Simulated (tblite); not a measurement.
## Frequency calculation, with input and output: C2H11NO2Si3

C2H11NO2Si3, computed with GFN2-xTB harmonic vibrations, gas phase (tblite 0.8.0).

It belongs to a series of runs on one base structure; here: H on Si replaced by NHSiH3.

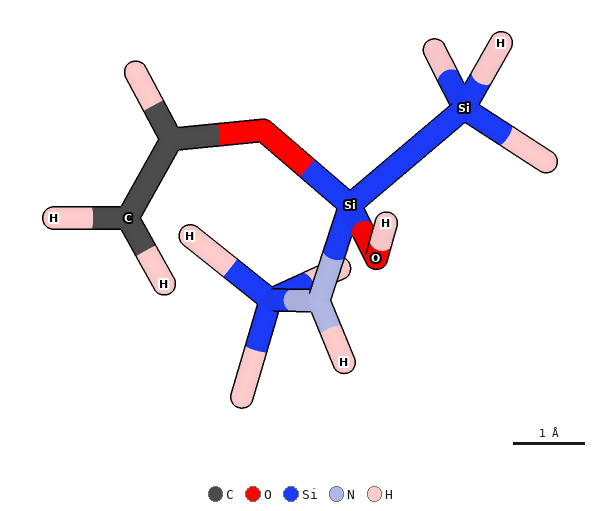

Figure 1. The structure (stick view, seen at a tilt).

The input
```
{"job": {"kind": "ir", "xc": "GFN2-xTB", "basis": "xTB"}, "charge": 0, "multiplicity": 1}
C     -1.642213    -2.069113    -0.796438
C     -1.514289    -0.926332    -1.444067
O     -1.018750     0.223565    -0.945162
Si    -0.365696     0.644597     0.499693
O     -1.434901     0.550581     1.736600
Si     0.374637     2.751487     0.018514
N      0.812795    -0.506167     1.033733
Si     2.182905    -1.095229     0.162907
H     -2.049087    -2.935111    -1.283999
H     -1.335103    -2.164727     0.228720
H     -1.814950    -0.810591    -2.480345
H     -2.292217     0.960009     1.670203
H     -0.716892     3.730202    -0.119423
H      1.160139     2.853250    -1.215121
H      1.224130     3.284540     1.091771
H      0.789801    -0.697427     2.021329
H      2.695612    -2.213279     0.956026
H      3.201363    -0.044816     0.018324
H      1.732912    -1.526190    -1.160728
```

The first line tells a small driver script what to run in tblite; the rest is the geometry in Å.

Hardware: 1 CPU thread, shared host.

Launch command:
```bash
OMP_NUM_THREADS=1 python <driver script> task.json out
```

The program's output
```
mode    cm-1     km/mol
  1     -22.8      0.03
  2      40.6      0.06
  3      43.9      0.27
  4      59.6      0.99
  5      73.0      0.07
  6      92.0      0.43
  7     122.6      0.80
  8     146.6      2.57
  9     160.1      3.77
 10     195.4     52.48
 11     253.1     11.89
 12     256.3      8.66
 13     284.9     25.33
 14     297.9    175.28
 15     466.2     15.08
 16     467.6     40.44
 17     471.9     15.08
 18     543.2     49.60
 19     579.7     69.15
 20     592.0     32.07
 21     670.3      5.12
 22     685.4    116.91
 23     727.0    121.64
 24     757.2    203.49
 25     785.4    509.12
 26     796.5    198.89
 27     803.3     73.13
 28     805.6     61.57
 29     819.0    246.61
 30     832.5    362.19
 31     833.9    201.11
 32     866.5    198.17
 33     985.1    148.88
 34     990.2     65.96
 35     992.6     70.06
 36    1174.3    303.62
 37    1187.8    346.17
 38    1298.0      3.91
 39    1381.3     25.94
 40    1703.2    156.76
 41    2181.1    346.73
 42    2189.2    332.39
 43    2215.1    336.38
 44    2236.4    237.13
 45    2251.0    325.81
 46    2256.9    325.04
 47    3016.3     45.93
 48    3128.3      5.21
 49    3166.2     39.74
 50    3489.0      1.84
 51    3687.9     16.78
```

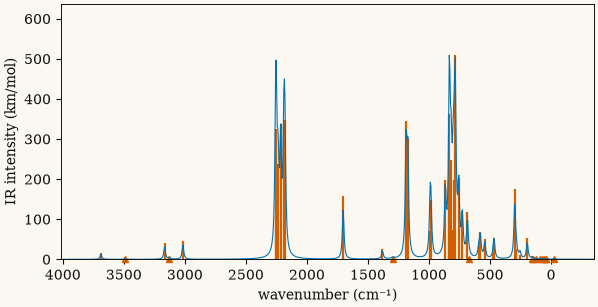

Figure 2. Harmonic infrared spectrum, unscaled: sticks (degenerate modes added up, dark ones marked on the axis) with a Lorentzian envelope of 16 cm⁻¹ full width, scaled to the tallest stick; imaginary modes are drawn at negative wavenumbers. 51 modes from 23i to 3688 cm⁻¹, 1 imaginary beyond 8i (23i cm⁻¹): not a clean minimum; so soft a mode can be a shallow saddle, an incomplete relaxation or noise of the force constants. The strongest line is at 785 cm⁻¹ (509 km/mol).

Summary

- outcome: converged
- total energy: −714.0773 eV
- zero-point energy: 77.2820 kcal/mol
- wall time: 1.7 s
- peak memory: 0.18 GiB

Hardware used: one thread of Arm Neoverse N1. The machine was shared with other jobs.
